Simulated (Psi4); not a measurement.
Single-point calculation of AlBNH₄F (part 1 of 2)

The run: single-point calculation of AlBNH₄F. Method and program: HF/def2-SVP, UHF (Psi4 1.11).

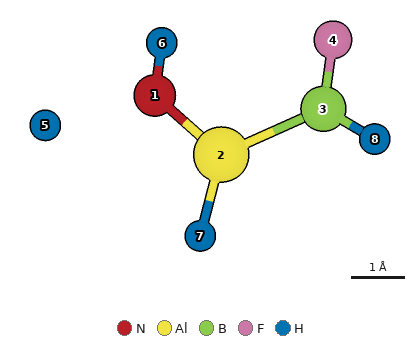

The structure as given in the input (ball-and-stick view, seen at a tilt; atoms are numbered from 1 in the order of the input). Sticks mark near contacts. Bond lengths as drawn: Al–B 2.17 Å, Al–H 1.59 Å, Al–N 1.77 Å, B–F 1.33 Å, B–H 1.21 Å and H–N 1.01 Å.

### Summary

- outcome: converged
- total energy: −422.502174 hartree
- basis functions: 80
- ⟨S²⟩: 0.922
- HOMO: −10.35 eV
- LUMO: 0.95 eV
- dipole moment: 0.56 D
- hardware: 1 thread of Intel Xeon @ 2.90GHz (Ice Lake), 32 GiB of memory available, shared host
- wall time: 4.2 s
- peak memory: 0.23 GiB

### Remarks

Further notes kept with the run: spin contaminated. ⟨S²⟩ is 0.92 against 0.00 for a pure state: the solution is spin-contaminated.

### Input file (input.dat)
```
memory 1.6 GB

molecule {
  0 1
  N     -0.638169     0.263452    -0.417477
  Al     0.755131    -0.727348     0.041423
  B      1.220731    -2.413148    -1.241477
  F      0.418831    -2.667548    -2.271077
  H     -1.365500     2.050100     0.674400
  H     -1.217769     0.088952    -1.223277
  H      1.546131    -0.295048     1.350623
  H      2.149931    -3.178348    -1.137977
  symmetry c1
}

set globals {
  basis def2-SVP
  reference uhf
  guess_mix true
}

set reference uhf
set stability_analysis follow
set max_attempts 5
energy("scf")
set stability_analysis none
set guess read
set guess_mix false

e, wfn = energy("scf", return_wfn=True)
```

Command:
```bash
psi4 -n 1 input.dat output.dat
```

### Log
```
Psi4 1.11 release

   => Loading Basis Set <=

    Name: DEF2-SVP
    Role: ORBITAL
    Keyword: BASIS

         ---------------------------------------------------------
                                   SCF
                              UHF Reference
                        1 Threads,   1525 MiB Core
         ---------------------------------------------------------

  ==> Geometry <==

    Molecular point group: c1
    Full point group: C1

    Geometry (in Angstrom), charge = 0, multiplicity = 1:

       Center              X                  Y                   Z               Mass
    ------------   -----------------  -----------------  -----------------  -----------------
         N           -1.090776979701     1.523413190826     0.407353925857    14.003074004430
         AL           0.302523020299     0.532613190826     0.866253925857    26.981538530000
         B            0.768123020299    -1.153186809174    -0.416646074143    11.009305360000
         F           -0.033776979701    -1.407586809174    -1.446246074143    18.998403162730
         H           -1.818107979701     3.310061190826     1.499230925857     1.007825032230
         H           -1.670376979701     1.348913190826    -0.398446074143     1.007825032230
         H            1.093523020299     0.964913190826     2.175453925857     1.007825032230
         H            1.697323020299    -1.918386809174    -0.313146074143     1.007825032230

  Running in c1 symmetry.

  Rotational constants: A =      0.37968  B =      0.09745  C =      0.07756 [cm^-1]
  Rotational constants: A =  11382.62225  B =   2921.48479  C =   2325.14227 [MHz]
  Nuclear repulsion =  125.359091960322900

  Charge       = 0
  Multiplicity = 1
  Electrons    = 38
  Nalpha       = 19
  Nbeta        = 19

  ==> Algorithm <==

  SCF Algorithm Type is DF.
  DIIS enabled.
  MOM disabled.
  Fractional occupation disabled.
  Guess Type is SAD.
  Energy threshold   = 1.00e-06
  Density threshold  = 1.00e-06
  Integral threshold = 1.00e-12

  ==> Primary Basis <==

  Basis Set: DEF2-SVP
    Blend: DEF2-SVP
    Number of shells: 38
    Number of basis functions: 80
    Number of Cartesian functions: 84
    Spherical Harmonics?: true
    Max angular momentum: 2

   => Loading Basis Set <=

    Name: (DEF2-SVP AUX)
    Role: JKFIT
    Keyword: DF_BASIS_SCF

  ==> Integral Setup <==

  DFHelper Memory: AOs need 0.022 GiB; user supplied 1.118 GiB.
  SCF_SUBTYPE=INCORE selected. In-core MEM_DF algorithm will be used.
  Using in-core AOs.

  ==> MemDFJK: Density-Fitted J/K Matrices <==

    J tasked:                   Yes
    K tasked:                   Yes
    wK tasked:                   No
    Memory [MiB]:              1144
    Algorithm:                 Core
    Schwarz Cutoff:           1E-12
    Mask sparsity (%):       4.9688
    Fitting Condition:        1E-10

   => Auxiliary Basis Set <=

  Basis Set: (DEF2-SVP AUX)
    Blend: DEF2-UNIVERSAL-JKFIT
    Number of shells: 137
    Number of basis functions: 429
    Number of Cartesian functions: 510
    Spherical Harmonics?: true
    Max angular momentum: 4

  Minimum eigenvalue in the overlap matrix is 1.1583641108E-02.
  Reciprocal condition number of the overlap matrix is 2.6978730710E-03.
    Using symmetric orthogonalization.

  ==> Pre-Iterations <==

  SCF Guess: Superposition of Atomic Densities via on-the-fly atomic UHF (no occupation information).

   -------------------------
    Irrep   Nso     Nmo
   -------------------------
     A         80      80
   -------------------------
    Total      80      80
   -------------------------

  ==> Iterations <==

                           Total Energy        Delta E     RMS |[F,P]|

   @DF-UHF iter SAD:  -420.89791467351563   -4.20898e+02   0.00000e+00
  Mixing beta HOMO/LUMO orbitals (19,20)
   @DF-UHF iter   1:  -422.13615688233847   -1.23824e+00   7.91671e-03 ADIIS/DIIS
   @DF-UHF iter   2:  -421.93183097328335    2.04326e-01   1.06476e-02 ADIIS/DIIS
   @DF-UHF iter   3:  -421.84763584016002    8.41951e-02   1.28263e-02 ADIIS/DIIS
   @DF-UHF iter   4:  -422.40139783420295   -5.53762e-01   1.07093e-03 ADIIS/DIIS
   @DF-UHF iter   5:  -422.41324537791434   -1.18475e-02   6.09277e-04 ADIIS/DIIS
   @DF-UHF iter   6:  -422.41724000078398   -3.99462e-03   3.44751e-04 ADIIS/DIIS
   @DF-UHF iter   7:  -422.41858087716611   -1.34088e-03   1.37352e-04 ADIIS/DIIS
   @DF-UHF iter   8:  -422.41895439286060   -3.73516e-04   9.10944e-05 DIIS
   @DF-UHF iter   9:  -422.41912319260598   -1.68800e-04   6.71537e-05 DIIS
   @DF-UHF iter  10:  -422.41934369547067   -2.20503e-04   3.40619e-05 DIIS
   @DF-UHF iter  11:  -422.41943671514434   -9.30197e-05   3.09830e-05 DIIS
   @DF-UHF iter  12:  -422.41942508786406    1.16273e-05   2.61049e-05 DIIS
   @DF-UHF iter  13:  -422.41943338699900   -8.29913e-06   6.47835e-06 DIIS
   @DF-UHF iter  14:  -422.41943460013829   -1.21314e-06   1.85071e-06 DIIS
   @DF-UHF iter  15:  -422.41943465839927   -5.82610e-08   6.83740e-07 DIIS
  Energy and wave function converged.

    Negative totally symmetric eigenvalue detected: -0.219601
    Wavefunction unstable!
    Lowest UHF->UHF stability eigenvalues:
       A -0.219601

    Rotating orbitals by 0.5 * pi / 2 radians along unstable eigenvector.
    Running SCF again with the rotated orbitals.
   @DF-UHF iter  16:  -422.32361010239867   -4.22324e+02   3.48029e-03 ADIIS/DIIS
   @DF-UHF iter  17:  -422.47266609210953   -1.49056e-01   1.54008e-03 ADIIS/DIIS
   @DF-UHF iter  18:  -422.49622300154203   -2.35569e-02   6.50549e-04 ADIIS/DIIS
   @DF-UHF iter  19:  -422.50025072049635   -4.02772e-03   1.65196e-04 ADIIS/DIIS
   @DF-UHF iter  20:  -422.50069851584215   -4.47795e-04   6.80166e-05 DIIS
   @DF-UHF iter  21:  -422.50080796483178   -1.09449e-04   4.56860e-05 DIIS
   @DF-UHF iter  22:  -422.50085417247823   -4.62076e-05   4.33303e-05 DIIS
   @DF-UHF iter  23:  -422.50090697816364   -5.28057e-05   4.19697e-05 DIIS
   @DF-UHF iter  24:  -422.50105583540977   -1.48857e-04   3.92682e-05 DIIS
   @DF-UHF iter  25:  -422.50129795967075   -2.42124e-04   3.56208e-05 DIIS
   @DF-UHF iter  26:  -422.50158397772020   -2.86018e-04   3.14931e-05 DIIS
   @DF-UHF iter  27:  -422.50182431479703   -2.40337e-04   2.49137e-05 DIIS
   @DF-UHF iter  28:  -422.50208061476707   -2.56300e-04   6.20028e-05 DIIS
   @DF-UHF iter  29:  -422.50207750892980    3.10584e-06   5.79656e-05 DIIS
   @DF-UHF iter  30:  -422.50210702378109   -2.95149e-05   6.05561e-05 DIIS
   @DF-UHF iter  31:  -422.50215643750732   -4.94137e-05   7.52969e-06 DIIS
   @DF-UHF iter  32:  -422.50217284928647   -1.64118e-05   5.18187e-06 DIIS
   @DF-UHF iter  33:  -422.50217374148951   -8.92203e-07   2.58984e-06 DIIS
   @DF-UHF iter  34:  -422.50217395617773   -2.14688e-07   6.06745e-07 DIIS
    Wavefunction stable under totally symmetric rotations.
    Lowest totally symmetric eigenvalue: 0.007758
    Lowest UHF->UHF stability eigenvalues:
       A 0.007758

    Stability analysis over.

  ==> Post-Iterations <==

   @Spin Contamination Metric:   9.219038908E-01
   @S^2 Expected:                0.000000000E+00
   @S^2 Observed:                9.219038908E-01
   @S   Expected:                0.000000000E+00
   @S   Observed:                0.000000000E+00

    Orbital Energies [Eh]
    ---------------------

    Alpha Occupied:

       1A    -58.442780     2A    -26.297611     3A    -15.574704
       4A     -7.672909     5A     -4.880408     6A     -3.198592
       7A     -3.198335     8A     -3.195312     9A     -1.590197
      10A     -1.103889    11A     -0.784618    12A     -0.703049
      13A     -0.673101    14A     -0.631285    15A     -0.593353
      16A     -0.543193    17A     -0.471085    18A     -0.436443
      19A     -0.384961

    Alpha Virtual:

      20A      0.034986    21A      0.089621    22A      0.141061
      23A      0.148203    24A      0.155574    25A      0.225201
      26A      0.242823    27A      0.265132    28A      0.303848
      29A      0.338282    30A      0.407745    31A      0.467372
      32A      0.509831    33A      0.514708    34A      0.541582
      35A      0.577320    36A      0.621333    37A      0.651855
      38A      0.671531    39A      0.739371    40A      0.796090
      41A      0.809179    42A      0.876920    43A      0.893727
      44A      0.948854    45A      1.033444    46A      1.043757
      47A      1.049795    48A      1.194256    49A      1.221731
      50A      1.250015    51A      1.365229    52A      1.390197
      53A      1.547026    54A      1.582588    55A      1.616959
      56A      1.671602    57A      1.683849    58A      1.732037
      59A      1.752407    60A      1.784505    61A      1.826858
      62A      1.878460    63A      1.923229    64A      1.944168
      65A      2.025632    66A      2.039509    67A      2.239426
      68A      2.352091    69A      2.436947    70A      2.522710
      71A      2.679098    72A      2.824269    73A      2.875417
      74A      3.033577    75A      3.459761    76A      3.485456
      77A      3.588067    78A      3.706601    79A      3.806971
      80A      4.193465

    Beta Occupied:

       1A    -58.442842     2A    -26.297749     3A    -15.541803
       4A     -7.671347     5A     -4.880512     6A     -3.199558
       7A     -3.196522     8A     -3.195821     9A     -1.590518
      10A     -0.987651    11A     -0.783951    12A     -0.702229
      13A     -0.673507    14A     -0.611417    15A     -0.580295
      16A     -0.486611    17A     -0.467487    18A     -0.386353
      19A     -0.380302

    Beta Virtual:

      20A      0.037088    21A      0.076729    22A      0.141512
      23A      0.150809    24A      0.159644    25A      0.234489
      26A      0.250771    27A      0.285788    28A      0.306987
      29A      0.339303    30A      0.409427    31A      0.465136
      32A      0.509955    33A      0.516679    34A      0.547275
      35A      0.572627    36A      0.619629    37A      0.628898
      38A      0.676620    39A      0.677355    40A      0.744800
      41A      0.815936    42A      0.882287    43A      0.923669
      44A      0.962369    45A      1.053985    46A      1.077285
      47A      1.113252    48A      1.204888    49A      1.223248
      50A      1.275240    51A      1.367991    52A      1.393770
      53A      1.548989    54A      1.582554    55A      1.607974
      56A      1.617895    57A      1.631602    58A      1.682933
      59A      1.700924    60A      1.749575    61A      1.826494
      62A      1.879246    63A      1.921806    64A      1.943542
      65A      2.003518    66A      2.040755    67A      2.241711
      68A      2.353499    69A      2.461461    70A      2.617612
      71A      2.757840    72A      2.835423    73A      2.899636
      74A      3.098876    75A      3.459674    76A      3.485574
      77A      3.613509    78A      3.706544    79A      3.807400
      80A      4.193489

    Final Occupation by Irrep:
              A
    DOCC [    19 ]
    SOCC [     0 ]
    NA   [    19 ]
    NB   [    19 ]

  @DF-UHF Final Energy:  -422.50217395617773

   => Energetics <=
```
